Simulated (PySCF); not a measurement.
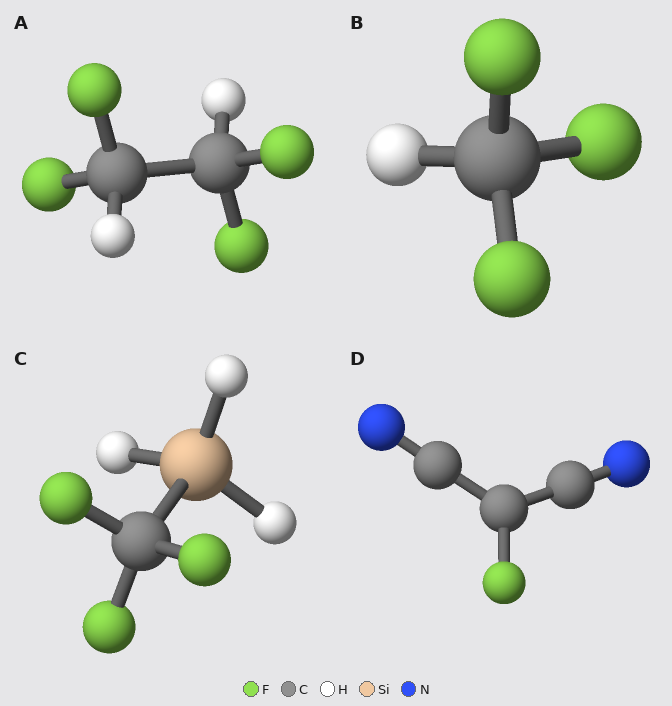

The picture comes from a calculation with PySCF.

```xyz
5
charge 0, multiplicity 1
F    -0.9019   -0.8162   -0.4812
C     0.0049   -0.0076    0.0543
F     1.1776   -0.2566   -0.5163
F    -0.3370    1.2458   -0.2195
H     0.0650   -0.1626    1.1456
```

Question: Which panel shows the molecule in this file?

Answer: B. The file holds CHF3, `FC(F)F`.

Timing: 4 timed runs behind this (inputs of 5 to 8 atoms) took 4.8 to 17 s of wall time each, on one thread (processor not recorded).
